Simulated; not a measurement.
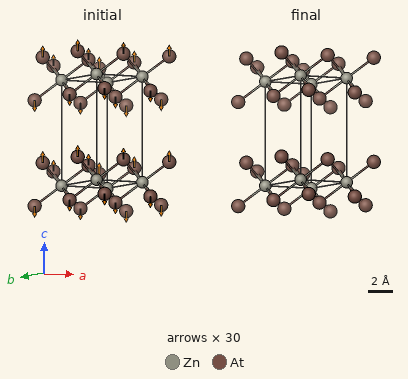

The structure of solid ZnAt₂ (built on the ZnI2-type type) before (left) and after (right) a relaxation, at one scale. The orange arrows give the displacements (the part carried along by the change of the cell is left out), 30 times their true length.

The picture is a ball-and-stick view of the cell of the calculation, seen from a free direction.

Case: volume × 0.960.

All numbers below come from DFT PBEsol, scalar-relativistic, plane waves, PAW.

The input:
```yaml
crystal:
  lattice:
    - [4.0947296058, 0.0, 0.0]
    - [-2.0473648029, 3.5461398603, 0.0]
    - [0.0, 0.0, 9.1968079836]
  atoms:
    - { symbol: Zn, position: [0.0, 0.0, 0.0] }
    - { symbol: At, position: [0.3333333333, 0.6666666667, 0.1808790089] }
    - { symbol: At, position: [0.6666666667, 0.3333333333, 0.8191209911] }
basis:
  ecutwfc: 600
  ecutrho_ratio: 5
kpoints:
  mp_grid: { grid: [6, 6, 4] }
hamiltonian:
  xc: pbesol
scf:
  occupations: { method: gaussian, width: 0.05 }
output:
  forces: true
  stress: true
  eigenvalues: true
relax:
  f_tol: 0.01
  max_steps: 40
  cell: { stress_tol: 0.1, fix: [volume] }
```

Run as
```bash
dft run input.yaml --threads 4 --pin off --max-ram 4096MiB --backend cpu --events-out ev --progress --plain --runs-dir out
```

Summarise the run.

The largest moves relative to the cell, 0.035 Å, are those of At2 and At3. At2 goes along +c. Zn stays in place. The drawn cell changes at constant volume: a = b 4.095 → 4.124 Å (+0.7 %), c 9.197 → 9.067 Å (−1.4 %). Among the contacts that change: Zn1–At2 2.891 → 2.911 Å. The space group stays P-3m1 (No. 164). After 3 accepted moves (4 points after the start) the energy has fallen by 5.9 meV per cell of the calculation. Largest force component: 0.13 eV/Å at the start, 0.0059 eV/Å at the end. Pressure: 0.57 GPa at the start and 0.01 GPa at the end. At 1 point the geometry stayed and the basis and grid were re-selected for the new cell (energy shift of 0.1 meV per cell of the calculation at most each time).

Limits of the set-up: the cutoff lies below the recommended one.

The PBEsol fixed-volume relaxation behind this (3 atoms in its input) needed 15 s of wall time on 4 threads (processor not recorded). The program was a development build.
